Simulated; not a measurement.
# Strength of the C–H bond: CH5BN → CH4BN + H

Species: CH5BN `B[N]C`, doublet; CH4BN `BN=C`, singlet; H atom, doublet. 

Shapes, held fixed at every level: PBE0-D4/def2-TZVP. Programs: an electronic-structure code. The zero-point and thermal change to 298 K, harmonic and unscaled (PBE0-D4/def2-TZVP), is -19.8 kJ/mol.

```json
{"level": "SPW92/def2-TZVPP", "kind": "LDA", "ΔH(298 K) (kJ/mol)": "+162.6", "less CCSD(T)/CBS estimate": "+28.7", "core time (sum over the molecules)": "3.2 s"}
{"level": "B3LYP-D4/def2-TZVPP", "kind": "global hybrid", "ΔH(298 K) (kJ/mol)": "+146.5", "less CCSD(T)/CBS estimate": "+12.6", "core time (sum over the molecules)": "9.2 s"}
{"level": "BHLYP-D4/def2-TZVPP", "kind": "global hybrid", "ΔH(298 K) (kJ/mol)": "+157.4", "less CCSD(T)/CBS estimate": "+23.5", "core time (sum over the molecules)": "7.8 s"}
{"level": "wB97M-V/def2-TZVPP", "kind": "range-separated hybrid", "ΔH(298 K) (kJ/mol)": "+139.7", "less CCSD(T)/CBS estimate": "+5.8", "core time (sum over the molecules)": "25 s"}
{"level": "MP2/def2-SVP", "kind": "perturbation theory", "ΔH(298 K) (kJ/mol)": "+98.3", "less CCSD(T)/CBS estimate": "-35.6", "core time (sum over the molecules)": "–"}
{"level": "CCSD(T)/def2-TZVPP", "kind": "coupled cluster or CI", "ΔH(298 K) (kJ/mol)": "+133.1", "less CCSD(T)/CBS estimate": "-0.8", "core time (sum over the molecules)": "2.2 min"}
{"level": "CCSD/def2-TZVPP", "kind": "coupled cluster or CI", "ΔH(298 K) (kJ/mol)": "+140.3", "less CCSD(T)/CBS estimate": "+6.4", "core time (sum over the molecules)": "–"}
{"level": "CCSD(T)/CBS estimate", "kind": "coupled cluster or CI", "ΔH(298 K) (kJ/mol)": "+133.9", "less CCSD(T)/CBS estimate": "0.0", "core time (sum over the molecules)": "2.8 min"}
```

The highest level, CCSD(T)/CBS estimate, gives ΔH(298 K) = +133.9 kJ/mol; the levels span +98.3 to +162.6. A fragment pairs its electrons up again, so this isn't a typical strength of such a bond. The column of differences is taken from that level and isn't an error. No measured value is set beside it here. Open shells run unrestricted unless RO is named. The CBS estimate extrapolates MP2 from def2-TZVPP and def2-QZVPP and adds CCSD(T) − MP2 in the triple-zeta set, cores frozen. Core time is wall time times threads, on shared x86 and Arm servers, and rough.

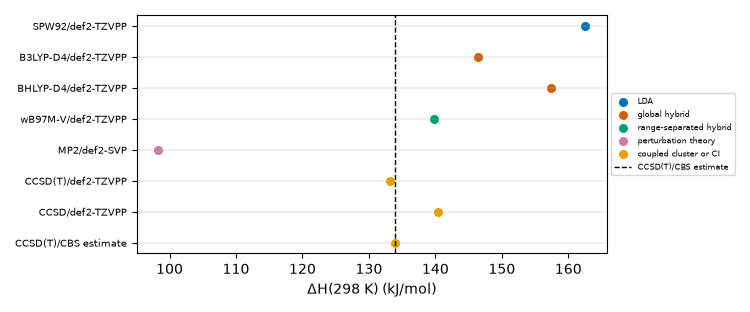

The values of the table, level by level.

Run times: 21 of the runs behind this (inputs of 7 to 11 atoms) took 0.65 s to 7 min of wall time each (median 3.1 s), on 2 to 4 threads of various Arm Neoverse and Intel Xeon processors (where recorded). Among them: BHLYP-D4/def2-TZVPP single point (3 runs), 1.4 to 3.1 s each; B3LYP-D4/def2-TZVPP single point (3 runs), 1.7 to 2.9 s each; wB97M-V/def2-TZVPP single point (3 runs), 5.5 to 7 s each; CCSD(T)/def2-TZVPP single point (4 runs), 12 s to 7 min each. This isn't a like-for-like benchmark. Some hosts were shared, and the program was a development build.
